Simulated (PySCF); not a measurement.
Run report: B3N2H7, geometry relaxation

- system: B3N2H7, SMILES BN(B)BN
- method: PBE0-D3(BJ)/def2-SVP geometry optimisation, gas phase (PySCF 2.14.0)

It belongs to a series of runs on one base structure; here: H on B replaced by NH2.

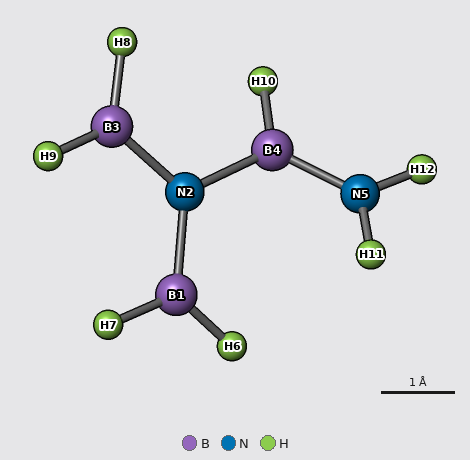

Figure 1. The structure as given in the input (ball-and-stick view, seen at a tilt; atoms are numbered from 1 in the order of the input). Bond lengths as drawn: B–H 1.14 to 1.19 Å, B–N 1.36 to 1.51 Å and H–N 1.01 to 1.02 Å.

## Summary

| quantity | value |
| --- | --- |
| outcome | converged |
| total energy | −188.000001 hartree |
| dipole moment | 2.49 D |
| point group | C1 |
| hardware | 1 CPU thread, shared host |
| wall time | 38 s |
| peak memory | 0.43 GiB |

## The input
```
{"job": {"xc": "PBE0", "basis": "def2-SVP", "d3": "d3bj", "grid": 1, "shake": 0.01, "kind": "geom"}, "charge": 0, "multiplicity": 1}
B     -0.989110    -1.122180     0.494720
N     -0.490400     0.106480    -0.039240
B     -1.355540     1.202770    -0.359990
B      0.990270     0.258420    -0.294450
N      1.874370    -0.330690     0.551590
H     -0.305910    -2.009530     0.679680
H     -2.146060    -1.192660     0.711080
H     -0.871300     2.170760    -0.857170
H     -2.477420     1.152500    -0.074040
H      1.335480     0.881810    -1.192700
H      1.596480    -0.881450     1.365970
H      2.878820    -0.264500     0.446820
```

The first line tells a small driver script what to run in PySCF; the rest is the geometry in Å.

Launched with:
```bash
OMP_NUM_THREADS=1 python <driver script> task.json out
```

## Log
```
step   0  E = -187.99024757  max force = 0.044819
step   1  E = -187.99876139  max force = 0.008792
step   2  E = -187.99918177  max force = 0.002668
step   3  E = -187.99923623  max force = 0.005113
step   4  E = -187.99951442  max force = 0.002659
step   5  E = -187.99963885  max force = 0.001704
step   6  E = -187.99981823  max force = 0.000971
step   7  E = -187.99995537  max force = 0.000765
step   8  E = -187.99998339  max force = 0.000851
step   9  E = -187.99999975  max force = 0.000301
step  10  E = -188.00000096  max force = 0.000206
optimisation converged
```

## Trajectory as extended XYZ (Å, eV, eV/Å), 11 frames, from step=0 to step=10
```
12
Properties=species:S:1:pos:R:3:forces:R:3 step=0 energy=-5115.47519
B    -0.9891   -1.1222    0.4947   -0.9230   1.9340  -0.5741
N    -0.4904    0.1065   -0.0392    0.8771  -0.0961  -0.1531
B    -1.3555    1.2028   -0.3600    1.2625  -0.4130   0.1011
B     0.9903    0.2584   -0.2944   -2.3047  -0.3075   0.5584
N     1.8744   -0.3307    0.5516    1.1264  -0.8422   1.2393
H    -0.3059   -2.0095    0.6797    1.3426  -1.5912   0.3799
H    -2.1461   -1.1927    0.7111   -0.7424  -0.1436   0.1663
H    -0.8713    2.1708   -0.8572    0.0949   0.3915  -0.2786
H    -2.4774    1.1525   -0.0740   -1.2875  -0.0773   0.2403
H     1.3355    0.8818   -1.1927    0.5777   0.9173  -1.2552
H     1.5965   -0.8814    1.3660    0.0465   0.2074  -0.3520
H     2.8788   -0.2645    0.4468   -0.0701   0.0208  -0.0722
12
Properties=species:S:1:pos:R:3:forces:R:3 step=1 energy=-5115.70687
B    -1.0743   -0.8602    0.4077    0.2687  -0.4521   0.0439
N    -0.5114    0.2966   -0.2059   -0.1145   0.1243   0.0108
B    -1.3787    1.3598   -0.6191   -0.1676   0.0417   0.0888
B     0.9344    0.4395   -0.4494    0.3175   0.0491  -0.1631
N     1.8842   -0.2027    0.3440   -0.2694   0.0936  -0.2731
H    -0.3483   -1.8185    0.6609   -0.2033   0.2845   0.0039
H    -2.2553   -0.9284    0.6399   -0.0251   0.0490  -0.0049
H    -0.9279    2.3064   -1.2181    0.0259   0.0009  -0.0408
H    -2.5583    1.3141   -0.3380    0.1249  -0.0266  -0.0515
H     1.3162    1.1485   -1.3628   -0.0735  -0.0739   0.2117
H     1.6382   -0.8536    1.0741   -0.0017  -0.0944   0.1703
H     2.8710   -0.1321    0.1533    0.1182   0.0037   0.0041
12
Properties=species:S:1:pos:R:3:forces:R:3 step=2 energy=-5115.71831
B    -1.0556   -0.8597    0.4103    0.0061  -0.0493   0.1372
N    -0.5080    0.3064   -0.2051   -0.0444   0.0630  -0.0711
B    -1.3838    1.3625   -0.6209   -0.0475  -0.0581  -0.0559
B     0.9397    0.4567   -0.4523    0.0283  -0.0902   0.0987
N     1.8677   -0.2270    0.3267    0.1115  -0.0264  -0.1241
H    -0.3399   -1.7949    0.7171   -0.0287   0.1041  -0.0565
H    -2.2394   -0.9230    0.6337   -0.0239  -0.0049  -0.0361
H    -0.9360    2.3013   -1.2364    0.0081   0.0152   0.0212
H    -2.5616    1.3003   -0.3567    0.0230   0.0016   0.0074
H     1.3271    1.1960   -1.3280   -0.0232  -0.0054   0.0723
H     1.6202   -0.8930    1.0486   -0.0260   0.0495  -0.0175
H     2.8596   -0.1562    0.1494    0.0164   0.0009   0.0243
12
Properties=species:S:1:pos:R:3:forces:R:3 step=3 energy=-5115.71979
B    -1.0810   -0.8510    0.4240   -0.1165   0.2417   0.0813
N    -0.5175    0.3101   -0.1912    0.1503  -0.1226   0.0622
B    -1.3905    1.3569   -0.6356    0.1299  -0.0226  -0.1326
B     0.9403    0.4533   -0.4141   -0.1366   0.1001  -0.0507
N     1.9008   -0.2502    0.3004   -0.0188  -0.2629   0.1612
H    -0.3730   -1.7561    0.7836    0.1330  -0.1511   0.0127
H    -2.2744   -0.9160    0.5966    0.0127  -0.0306  -0.0311
H    -0.9305    2.2913   -1.2510   -0.0220   0.0107   0.0476
H    -2.5698    1.2858   -0.4025   -0.0777   0.0022   0.0293
H     1.3146    1.2370   -1.2440    0.0432   0.1304  -0.1111
H     1.6807   -0.9439    1.0083    0.0279   0.0899  -0.0854
H     2.8902   -0.1479    0.1119   -0.1253   0.0146   0.0167
12
Properties=species:S:1:pos:R:3:forces:R:3 step=4 energy=-5115.72736
B    -1.0637   -0.8403    0.4354   -0.0155   0.1367   0.0044
N    -0.5112    0.3178   -0.1937    0.0068   0.0080  -0.0316
B    -1.3900    1.3574   -0.6429    0.0468  -0.0114  -0.0415
B     0.9426    0.4638   -0.4249   -0.0809  -0.0120   0.0500
N     1.8783   -0.2641    0.2992    0.0614  -0.1013   0.0223
H    -0.3292   -1.7332    0.7820    0.0225  -0.1293   0.0452
H    -2.2553   -0.9278    0.6102    0.0248  -0.0018  -0.0066
H    -0.9418    2.2978   -1.2570    0.0004  -0.0035   0.0191
H    -2.5681    1.2825   -0.3975   -0.0527  -0.0008   0.0002
H     1.3275    1.2500   -1.2519    0.0176   0.0706  -0.0443
H     1.6293   -0.9542    0.9981    0.0161   0.0331  -0.0288
H     2.8713   -0.1802    0.1294   -0.0475   0.0117   0.0114
12
Properties=species:S:1:pos:R:3:forces:R:3 step=5 energy=-5115.73074
B    -1.0577   -0.8302    0.4503   -0.0876   0.0416  -0.0327
N    -0.5065    0.3221   -0.1904    0.0319  -0.0282  -0.0153
B    -1.3900    1.3509   -0.6547   -0.0086   0.0099   0.0146
B     0.9458    0.4744   -0.4166   -0.0126  -0.0108   0.0291
N     1.8785   -0.2780    0.2878    0.0252  -0.0061  -0.0446
H    -0.3457   -1.7388    0.8166    0.0426   0.0079   0.0089
H    -2.2517   -0.9097    0.6048   -0.0031  -0.0133   0.0296
H    -0.9423    2.2954   -1.2614    0.0010  -0.0036  -0.0047
H    -2.5719    1.2680   -0.4200   -0.0019  -0.0031  -0.0202
H     1.3314    1.2843   -1.2250    0.0049   0.0133   0.0177
H     1.6294   -0.9837    0.9684   -0.0151  -0.0183   0.0210
H     2.8706   -0.1852    0.1267    0.0233   0.0106  -0.0035
12
Properties=species:S:1:pos:R:3:forces:R:3 step=6 energy=-5115.73563
B    -1.0606   -0.8114    0.4746   -0.0353   0.0339  -0.0316
N    -0.5070    0.3314   -0.1821    0.0057  -0.0499   0.0023
B    -1.3915    1.3449   -0.6778   -0.0086   0.0043   0.0075
B     0.9474    0.4888   -0.3903    0.0062   0.0114  -0.0002
N     1.8788   -0.3121    0.2606    0.0024   0.0183  -0.0226
H    -0.3434   -1.7008    0.8792    0.0089   0.0095   0.0038
H    -2.2558   -0.9018    0.6099   -0.0054  -0.0104   0.0272
H    -0.9370    2.2892   -1.2791   -0.0090   0.0070  -0.0066
H    -2.5796    1.2470   -0.4798    0.0161  -0.0017  -0.0126
H     1.3361    1.3487   -1.1452    0.0066  -0.0089   0.0303
H     1.6315   -1.0538    0.9021   -0.0228  -0.0232   0.0173
H     2.8710   -0.2007    0.1144    0.0352   0.0097  -0.0148
12
Properties=species:S:1:pos:R:3:forces:R:3 step=7 energy=-5115.73936
B    -1.0680   -0.7824    0.5056    0.0148   0.0175   0.0037
N    -0.5031    0.3420   -0.1733    0.0049  -0.0310  -0.0078
B    -1.3887    1.3333   -0.7120   -0.0344  -0.0064   0.0067
B     0.9552    0.5080   -0.3512   -0.0013   0.0394  -0.0166
N     1.8825   -0.3563    0.2195   -0.0282   0.0095   0.0124
H    -0.3554   -1.6483    0.9670    0.0028   0.0042  -0.0049
H    -2.2651   -0.8780    0.6200    0.0007  -0.0059   0.0072
H    -0.9444    2.2862   -1.3071    0.0319  -0.0098   0.0033
H    -2.5802    1.2031   -0.5601    0.0032   0.0104  -0.0053
H     1.3531    1.4344   -1.0168    0.0012  -0.0064   0.0116
H     1.6275   -1.1481    0.7957    0.0078  -0.0143  -0.0020
H     2.8763   -0.2245    0.0991   -0.0032  -0.0072  -0.0082
12
Properties=species:S:1:pos:R:3:forces:R:3 step=8 energy=-5115.74012
B    -1.0716   -0.7646    0.5341    0.0190  -0.0016   0.0084
N    -0.5070    0.3475   -0.1642   -0.0150  -0.0438   0.0141
B    -1.3863    1.3246   -0.7385    0.0430   0.0081   0.0013
B     0.9529    0.5244   -0.3178    0.0027   0.0306  -0.0191
N     1.8769   -0.3852    0.1830   -0.0274   0.0105   0.0281
H    -0.3569   -1.6079    1.0335   -0.0019   0.0081  -0.0052
H    -2.2686   -0.8731    0.6367   -0.0075   0.0078  -0.0085
H    -0.9147    2.2715   -1.3222   -0.0261   0.0111  -0.0099
H    -2.5821    1.1907   -0.6327    0.0066  -0.0080   0.0088
H     1.3561    1.4991   -0.9057    0.0046  -0.0015  -0.0005
H     1.6198   -1.2175    0.6984    0.0160  -0.0048  -0.0127
H     2.8713   -0.2400    0.0818   -0.0140  -0.0166  -0.0048
12
Properties=species:S:1:pos:R:3:forces:R:3 step=9 energy=-5115.74057
B    -1.0696   -0.7626    0.5345    0.0032  -0.0081   0.0060
N    -0.5051    0.3488   -0.1641    0.0009  -0.0011  -0.0020
B    -1.3855    1.3254   -0.7373    0.0004  -0.0020   0.0001
B     0.9545    0.5261   -0.3182   -0.0063  -0.0039  -0.0070
N     1.8749   -0.3862    0.1841    0.0029   0.0155   0.0154
H    -0.3551   -1.6058    1.0338   -0.0021   0.0035  -0.0008
H    -2.2669   -0.8705    0.6353   -0.0016   0.0043  -0.0030
H    -0.9245    2.2744   -1.3261    0.0010  -0.0009   0.0009
H    -2.5801    1.1867   -0.6254   -0.0013   0.0009   0.0042
H     1.3599    1.4992   -0.9069    0.0025   0.0013   0.0018
H     1.6179   -1.2203    0.6965   -0.0027  -0.0019  -0.0091
H     2.8694   -0.2459    0.0803    0.0031  -0.0075  -0.0065
12
Properties=species:S:1:pos:R:3:forces:R:3 step=10 energy=-5115.74060
B    -1.0688   -0.7612    0.5365   -0.0031  -0.0032   0.0042
N    -0.5041    0.3492   -0.1635   -0.0006   0.0025  -0.0028
B    -1.3858    1.3244   -0.7367   -0.0010   0.0035  -0.0005
B     0.9553    0.5280   -0.3174   -0.0032  -0.0071  -0.0034
N     1.8750   -0.3869    0.1815    0.0033   0.0106   0.0084
H    -0.3552   -1.6029    1.0389    0.0021  -0.0012   0.0006
H    -2.2664   -0.8685    0.6350    0.0016   0.0004  -0.0003
H    -0.9264    2.2732   -1.3272    0.0016  -0.0006   0.0007
H    -2.5801    1.1849   -0.6227   -0.0008   0.0015   0.0009
H     1.3613    1.5035   -0.9016   -0.0010   0.0025   0.0003
H     1.6152   -1.2242    0.6871    0.0015  -0.0046  -0.0038
H     2.8699   -0.2500    0.0765   -0.0004  -0.0043  -0.0043
```

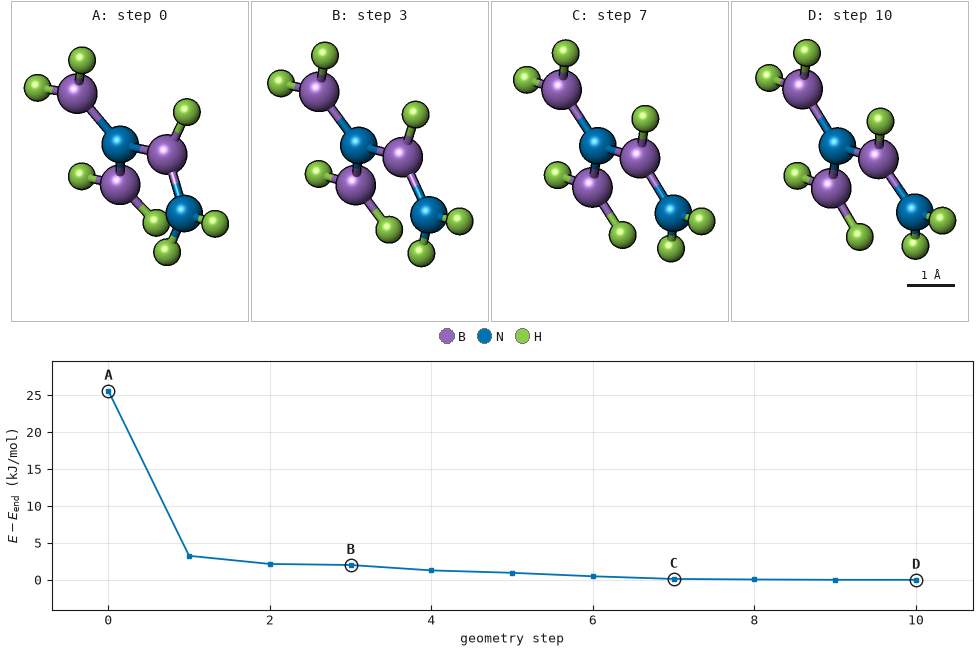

Figure 2. Frames of the relaxation (ball-and-stick view, seen at a tilt) above the curves, on which the letters mark them (steps are counted from 0).

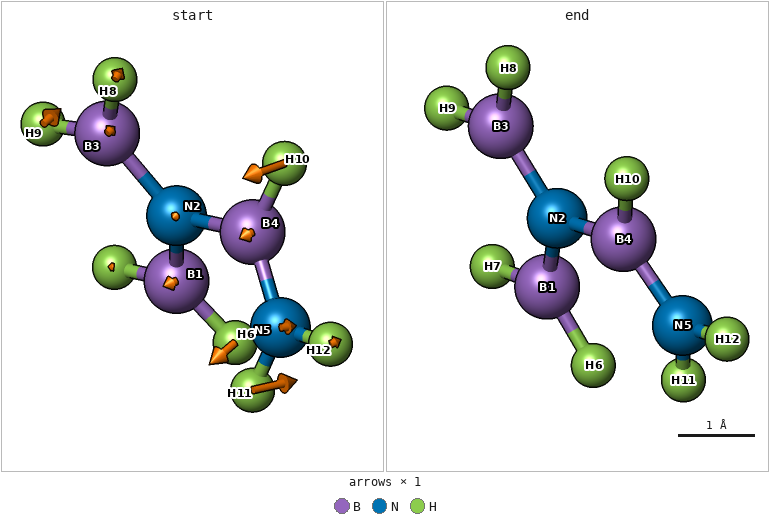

Figure 3. Before (left) and after (right) the relaxation, at one scale (ball-and-stick view, seen at a tilt). The orange arrows give the displacements, at true length. H10 moves most after the best rigid fit: 0.76 Å. Largest moves by element: H 0.76 Å, N 0.26 Å, B 0.24 Å. Among the contacts that change: B1–H6 1.135 → 1.212 Å, B4–H10 1.147 → 1.207 Å, B3–H9 1.159 → 1.208 Å, N2–B4 1.510 → 1.478 Å. Among the angles that change: B1–N2–B3 122.0° → 118.8°, N2–B4–N5 119.3° → 122.4°, N5–B4–H10 121.9° → 118.9°. The energy falls by 25.6 kJ/mol in 10 geometry steps. The largest force component goes from 2.3 to 0.011 eV/Å. (Atoms are counted from 1 in the order of the input.)

Hardware used: one thread of Arm Neoverse V1. The machine was shared with other jobs.
